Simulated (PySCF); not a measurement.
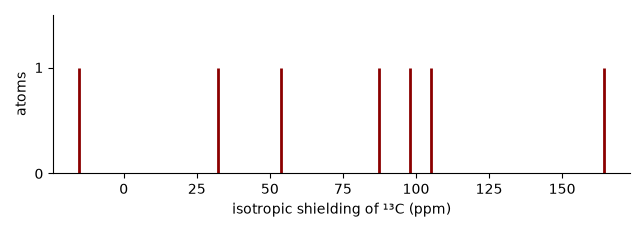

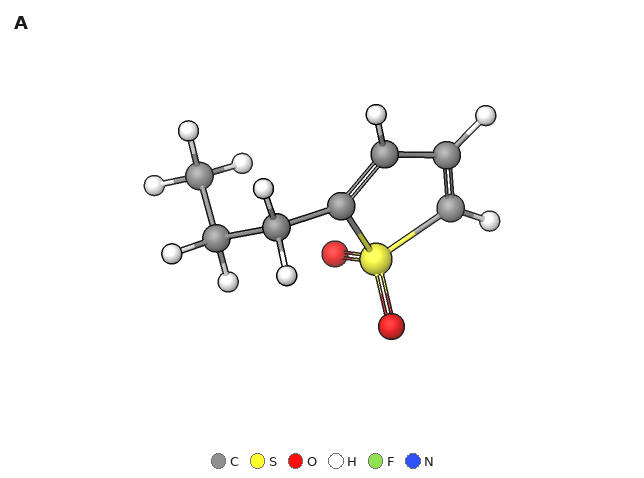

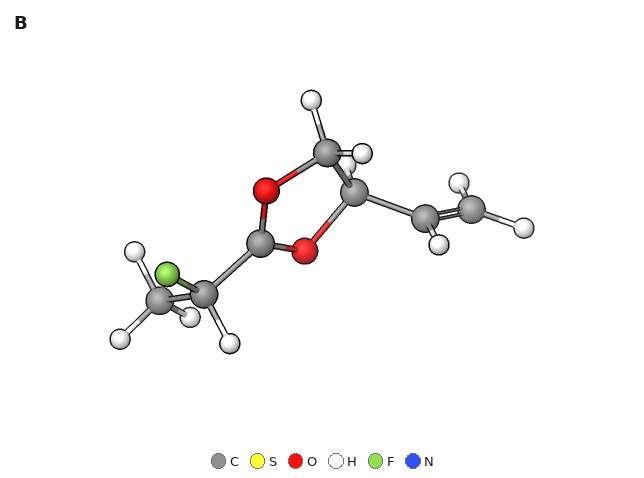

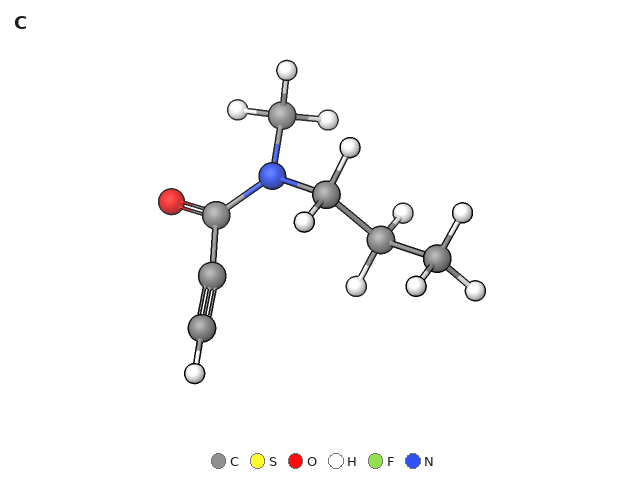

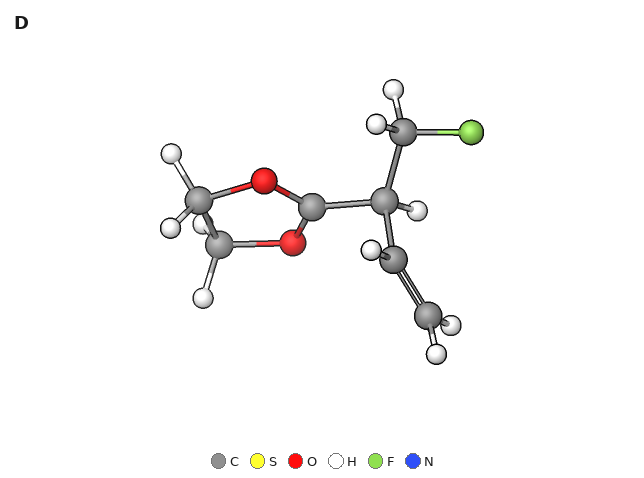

The sticks are computed shieldings of one of the molecules, for one fixed geometry (PBE0-D3(BJ)/def2-SVP) with near-equal lines merged to their mean. Low shielding means a high chemical shift. Method: GIAO PBE0/pcSseg-1 NMR shielding, non-relativistic, gas phase (PySCF 2.14.0).

> Match the spectrum to a structure.

B, `C=C[C@@H]1CO[C+]([C@H](C)F)O1`. Its 7 C atoms give lines at −15.2, 32.2, 53.9, 87.3, 98.0, 105.2, 164.2 ppm.

Timing: 4 timed runs behind this (PBE0/pcSseg-1 NMR shielding; inputs of 20 atoms) took 40 to 57 s of wall time each, on one thread (processor not recorded).
